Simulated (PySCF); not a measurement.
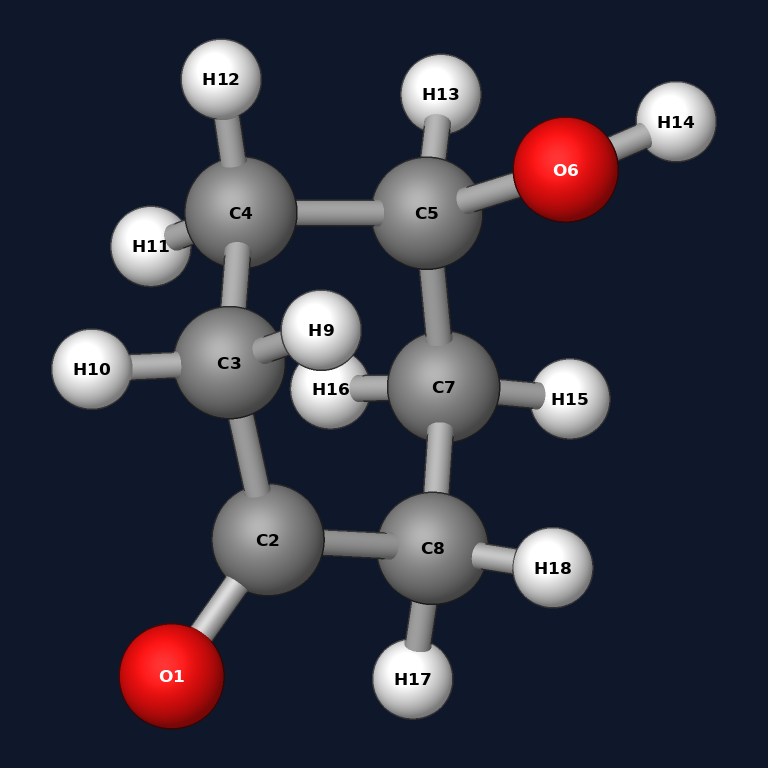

Geometry: a frame of a GFN2-xTB molecular-dynamics simulation, not a minimum. Properties computed with GIAO PBE0/pcSseg-1 NMR shielding, non-relativistic, gas phase (PySCF 2.14.0). Principal shieldings σ11 ≤ σ22 ≤ σ33, span Ω = σ33 − σ11, skew κ = 3(σiso − σ22)/Ω.

Which C atom has the most anisotropic shielding?

Answer. C2, with a span of 233 ppm.

Give the shielding tensors of the C atoms.

```tsv
atom	σ11	σ22	σ33	σiso	Ω	κ
C2	−130.2	−100.8	102.8	−42.7	233.0	0.75
C3	130.4	137.3	180.8	149.5	50.4	0.73
C4	133.1	142.0	171.6	148.9	38.5	0.54
C5	76.2	103.6	149.0	109.6	72.8	0.25
C7	131.7	140.6	166.9	146.4	35.3	0.49
C8	124.9	125.9	182.1	144.3	57.2	0.97
```

Shieldings and span in ppm.

Time and hardware: the PBE0/pcSseg-1 NMR shielding run behind this (18 atoms in its input) took 30 s of wall time on one thread of Arm Neoverse V1, with a peak memory of 0.84 GiB. The host was shared with other jobs.
